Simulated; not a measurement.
# Work function of Pt(100) under Cl

PBE in the unnamed code; the work function is that of the covered face.

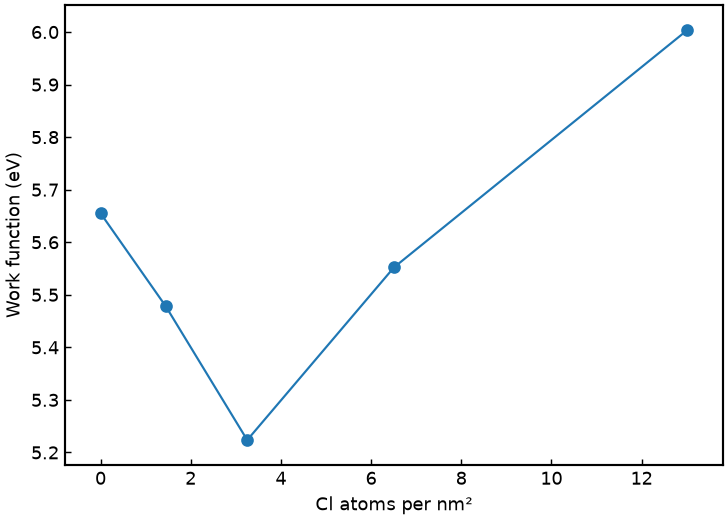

The clean face has 5.66 eV. With Cl the work function falls to 5.22 eV at 3.3 per nm², and then rises again to 6.00 eV. Cl was placed in hollows in every run. Whether layers this dense form on the real surface, or with other sites, isn't tested.

| Cl per nm² | work function (eV) |
| --- | --- |
| 0.00 | 5.66 |
| 1.45 | 5.48 |
| 3.25 | 5.22 |
| 6.51 | 5.55 |
| 13.02 | 6.00 |

Unless a measurement is named, the values are calculated.

Measured cost of this study's runs, whether or not they are used above (unnamed code, PBE, cutoff 420 eV), all on 4 threads of Arm Neoverse V1, shared host:

| run | formula | atoms | k-mesh | wall time |
| --- | --- | --- | --- | --- |
| relaxation of atoms | Pt | 4 | 12×12×1 | 23 s |
| relaxation of atoms | Pt36Cl | 37 | 4×4×1 | 19 min |
| relaxation of atoms and DOS | Pt16Cl | 17 | 6×6×1 | 4.8 min |
| relaxation of atoms and DOS | Pt8Cl | 18 | 6×6×1 | 4.4 min |
| relaxation of atoms | Pt4Cl | 5 | 12×12×1 | 34 s |
